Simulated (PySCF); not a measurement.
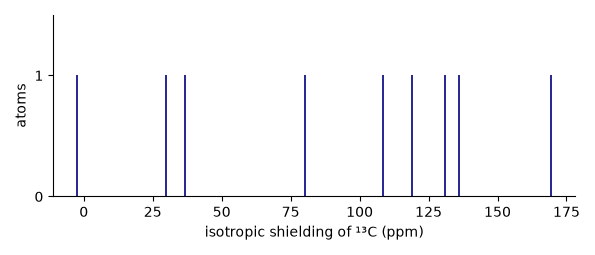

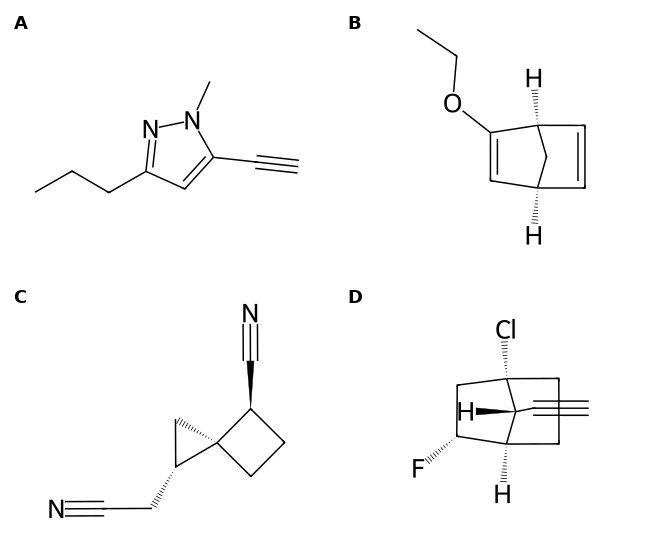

The sticks are computed shieldings of one of the molecules, for one fixed geometry (GFN2-xTB) with near-equal lines merged to their mean. Low shielding means a high chemical shift. Method: GIAO PBE0/pcSseg-1 NMR shielding, non-relativistic, gas phase (PySCF 2.14.0).

Question: Match the spectrum to a structure.

Answer: B, `CCOC1=C[C@@H]2C=C[C@H]1C2`. Its 9 C atoms give lines at −2.5, 29.6, 36.8, 80.3, 108.6, 118.9, 131.0, 136.1, 169.5 ppm.

Timing: 4 timed runs behind this (PBE0/pcSseg-1 NMR shielding; inputs of 21 to 23 atoms) needed 39 to 59 s of wall time each, on one thread (processor not recorded).
